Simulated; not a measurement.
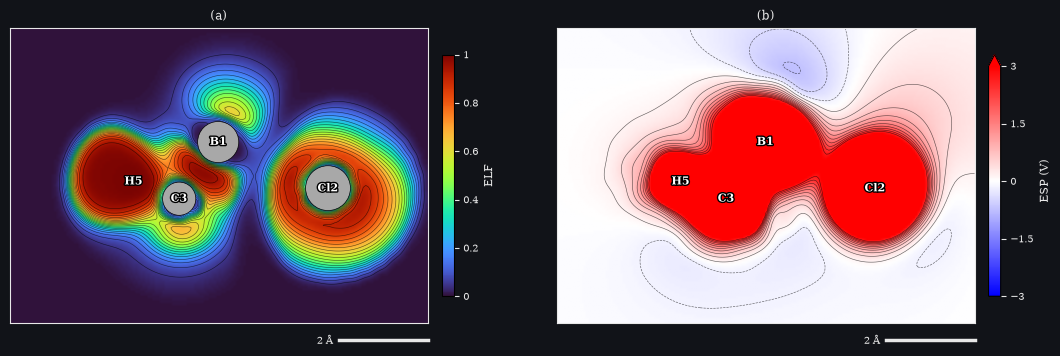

CH5B···HCl. (a) ELF; (b) molecular electrostatic potential on the plane of atoms B1, C3 and H5. Grey discs cover the atomic cores in the ELF map.

The calculation used RKS PBE0/def2-SVP.

Input

```
crystal:
  periodic: [false, false, false]
  atoms:
    - { symbol: B, position_ang: [0.010619, 0.463837, -0.375396] }
    - { symbol: Cl, position_ang: [0.097492, -0.015005, 2.645141] }
    - { symbol: C, position_ang: [1.419205, 0.008985, -0.840933] }
    - { symbol: H, position_ang: [1.553329, -1.079255, -0.917158] }
    - { symbol: H, position_ang: [1.474607, 0.39871, -1.880052] }
    - { symbol: H, position_ang: [2.261757, 0.465125, -0.299724] }
    - { symbol: H, position_ang: [-0.983794, -0.190974, -0.585243] }
    - { symbol: H, position_ang: [-0.143661, 1.566687, 0.081271] }
    - { symbol: H, position_ang: [-0.088654, 1.05199, 1.867594] }
basis:
  gaussian: { orbitals: def2-SVP }
hamiltonian:
  xc: pbe0
relax:
  f_tol: 0.03
  max_steps: 50
output:
  orbitals: {}
```

Command:

```sh
dft run input.yaml --threads 1 --pin off --max-ram 2048MiB --backend cpu --events-out ev --progress --plain --runs-dir out
```

The fields are those of the run's last geometry, not of the input's.

**What does the map show?**

- The section cuts through B, Cl, C and H sites.
- B1···Cl2 (2.71 Å): the ELF peaks at about 0.90 in the valence shell of Cl, 0.9 Å from its nucleus, and is about 0.40 at the midpoint.
- C–B (1.56 Å): the ELF peaks at about 1 between the atoms: a shared electron pair.
- C–H (1.11 Å): the ELF climbs to about 1 towards the hydrogen, as it does in any bond to H (an ordinary covalent bond to hydrogen).
- The ELF also peaks beside Cl2, away from the bonds: lone-pair regions.
- Outside the dense part of the complex the potential is most negative (−0.7 V) near H8, which lies off the plane.

Time and hardware: the PBE0/def2-SVP relaxation behind this (9 atoms in its input) took 32 s of wall time on one thread of Arm Neoverse V2, with a peak memory of 0.14 GiB. The host was shared, so the time is rough. The program was a development build.
